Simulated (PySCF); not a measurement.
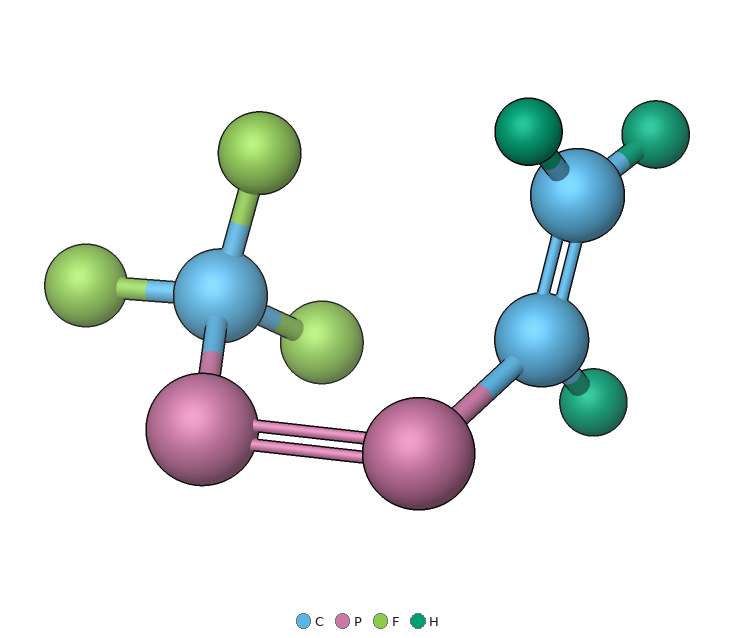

Computed geometry: GFN2-xTB optimisation. No frequency run is at hand to confirm it as a minimum. Properties computed with B3LYP/pcJ-1, gas phase (PySCF 2.14.0).

Computed properties:

The species is C₃H₃F₃P₂ (`C=C/P=P\C(F)(F)F`).
- dipole moment: 1.61 D

The geometry is semi-empirical. Around P such bond lengths and angles can be off by a tenth of an ångström or more and by several degrees, and values that hang on the shape move with them.

Time and hardware: the B3LYP/pcJ-1 indirect spin-spin coupling run behind this (11 atoms in its input) took 2.5 min on one thread of AMD EPYC, with a peak memory of 1 GiB. The host was shared, so the time is rough.
